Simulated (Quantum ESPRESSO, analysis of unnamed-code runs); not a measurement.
# Cost and accuracy of the highest mode of the displaced atoms of C_P in AlP (F-43m) (Quantum ESPRESSO)

Aim: to see which settings move the highest mode of the displaced atoms of C_P in AlP (F-43m) at charge −1, by how much and at what price.

Plane-wave DFT in Quantum ESPRESSO 7.5 at the zone centre of each supercell, on GBRV ultrasoft potentials unless a row says otherwise, each set-up with its own host cell. After a relaxation a few atoms at the defect (those nearest to its light atom or its centre) are displaced by ±0.015 Å, the others held, and the harmonic modes are solved from the forces. Times come from shared hosts of several kinds and count the displaced-atom runs alone. These are calculated values, not measurements.

In the base set-up the atom that carries the highest mode (C) ends with Al at 1.99, Al at 1.99, Al at 1.99 and Al at 1.99 Å as nearest neighbours. The structures are local minima reached from one kind of start; other sites or distortions can lie lower, and none is compared here.

**1. Size of the cell**

Images of the defect overlap, and the zone centre samples the host's bands coarsely; both fade as cells grow, though unevenly, since the sampling depends on the cell's shape. All at LDA, 45 Ry.

```csv
host atoms (repeat),highest modes (cm⁻¹),highest lies on,atoms displaced,wall time × threads,note
32 (9.4 Å),"628 (3), 418, 320 (5)","C17, share 0.82",5,7.7 min × 4,
54 (11.5 Å),"615 (3), 419, 329 (3)","C18, share 0.83",5,19 min × 4,
64 (10.9 Å),"640 (3), 421, 326 (3)","C8, share 0.82",5,28 min × 4,
128 (15.4 Å),"645 (3), 423, 328 (3)","C54, share 0.82",5,1.9 h × 4,
```

Over cells of 32 to 128 atoms the highest mode of the displaced atoms lies between 615 and 645 cm⁻¹, ends at 645 and is within about 10 cm⁻¹ of the last value from 64 atoms on. It doesn't move in one direction.

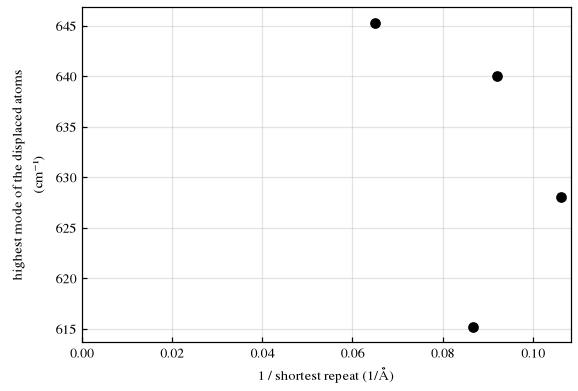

The highest mode of the displaced atoms against the inverse repeat of the cell.

**2. Plane-wave cutoff**

Host cell and all else are run anew at each cutoff; differences of energies settle sooner than total energies. 64 host atoms, LDA.

```csv
"cutoff (Ry), host volume an atom (Å³)",highest modes (cm⁻¹),highest lies on,atoms displaced,wall time × threads,note
25 (20.03),"640 (3), 421, 327 (3)","C8, share 0.82",5,8.1 min × 4,
31 (20.04),"640 (3), 421, 326 (3)","C8, share 0.82",5,13 min × 4,
38 (20.04),"640 (3), 421, 326 (3)","C8, share 0.82",5,16 min × 4,
45 (20.04),"640 (3), 421, 326 (3)","C8, share 0.82",5,28 min × 4,
58 (20.04),"640 (3), 421, 326 (3)","C8, share 0.82",5,33 min × 4,
```

Against the cutoff it is within about 10 cm⁻¹ of the last value from 25 Ry on. The lowest cutoff compared, 25 Ry, is off by 0 cm⁻¹.

**3. Functional**

Each functional has its own host cell and relaxed structures. 64 host atoms.

```csv
functional,highest modes (cm⁻¹),highest lies on,atoms displaced,wall time × threads,note
PBE,"609 (3), 405, 314 (3)","C8, share 0.83",5,28 min × 4,
LDA,"640 (3), 421, 326 (3)","C8, share 0.82",5,28 min × 4,
```

The functionals span 31 cm⁻¹, from PBE (609) to LDA (640).

**4. Potentials**

Other sets of potentials, each at the cutoff given and in its own relaxed host cell, with the same functional (LDA, in another of its fits) and 64 host atoms.

```csv
"potentials (cutoff in Ry; host volume an atom, Å³)",highest modes (cm⁻¹),highest lies on,atoms displaced,wall time × threads,note
PseudoDojo 0.4.1 SR LDA standard (82; 19.98),"641 (3), 421, 327 (3)","C8, share 0.82",5,39 min × 4,
JTH 2.0 LDA (36; 20.02),"640 (3), 421, 327 (3)","C8, share 0.82",5,9.4 min × 4,
GBRV 1.5 (45; 20.04),"640 (3), 421, 326 (3)","C8, share 0.82",5,28 min × 4,
```

In the highest mode of the displaced atoms the rows differ by up to 1 cm⁻¹. The cutoffs of the other sets were not varied, so one may be too low; that error, in the host cell too, is part of the difference.

**5. Summary of results**

```yaml
highest_mode_of_the_displaced_atoms_largest_cell_compared_128_atoms_lda: 645 cm⁻¹
spread_over_the_cutoffs: 0 cm⁻¹
spread_over_these_functionals: 31 cm⁻¹
spread_over_the_potentials_at_these_cutoffs: 1 cm⁻¹
```

Among the rows shown, the highest mode of the displaced atoms spans, largest first: the local or semilocal functional (31 cm⁻¹), the cell (size and shape) (30 cm⁻¹), the potentials with their cutoffs (1 cm⁻¹) and the cutoff (0 cm⁻¹). Each range rests on a few rows, one of which can set it, so near ranges are not ranked by this. Harmonic modes with the far atoms held; a number in brackets behind a mode counts modes that lie together (within 0.3 cm⁻¹, 1.3 in Quantum ESPRESSO). The modes aren't set against the host's spectrum here; a mode inside it is discrete only because the far atoms are held.

Measured cost of this study's runs, whether or not they are used above (Quantum ESPRESSO's pw.x), on shared hosts:

| run | level | formula | atoms | charge | k-mesh | cutoff | hardware | runs | wall time |
| --- | --- | --- | --- | --- | --- | --- | --- | --- | --- |
| cell relaxation | LDA | AlP | 2 | 0 | 7×7×7 | 340.1 eV to 789.1 eV | 4 MPI ranks of Arm Neoverse V2 | 4 | 3 to 8.7 s each |
| relaxation of atoms | LDA | Al32P31C | 64 | -1 | – | 340.1 eV to 789.1 eV | 4 MPI ranks of Arm Neoverse V2 | 4 | 3.6 to 14 min each |
| SCF | LDA | Al32P31C | 64 | -1 | – | 340.1 eV to 789.1 eV | 4 MPI ranks of Arm Neoverse V2 | 120 | 16 to 69 s each |
| cell relaxation | LDA | AlP | 2 | 0 | 7×7×7 | 489.8 eV to 653.1 eV | 4 MPI ranks of Arm Neoverse V1 | 6 | 4 to 6.4 s each |
| relaxation of atoms | LDA | various | 32 to 128 | -1 | – | 489.8 eV to 1115.7 eV | 4 MPI ranks of Arm Neoverse V1 | 6 | 3.7 to 64 min each |
| SCF | LDA | various | 32 to 128 | -1 | – | 489.8 eV to 1115.7 eV | 4 MPI ranks of Arm Neoverse V1 | 180 | 14 s to 4.2 min each |
| cell relaxation | PBE | AlP | 2 | 0 | 7×7×7 | 612.3 eV | 4 MPI ranks of Arm Neoverse V1 | 1 | 8.6 s |
| relaxation of atoms | PBE | Al32P31C | 64 | -1 | – | 612.3 eV | 4 MPI ranks of Arm Neoverse V1 | 1 | 13 min |
| SCF | PBE | Al32P31C | 64 | -1 | – | 612.3 eV | 4 MPI ranks of Arm Neoverse V1 | 30 | 51 to 59 s each |

[Logs are printed without paths, hosts, clocks, repeated set-up lines and the standing remarks that a program may print on its own settings, such as how far it seeks lower states.]

[Hosts, paths, dates, database ids (printed as entryN), source tags and the programs' standing remarks are cut or masked in the printed files.]
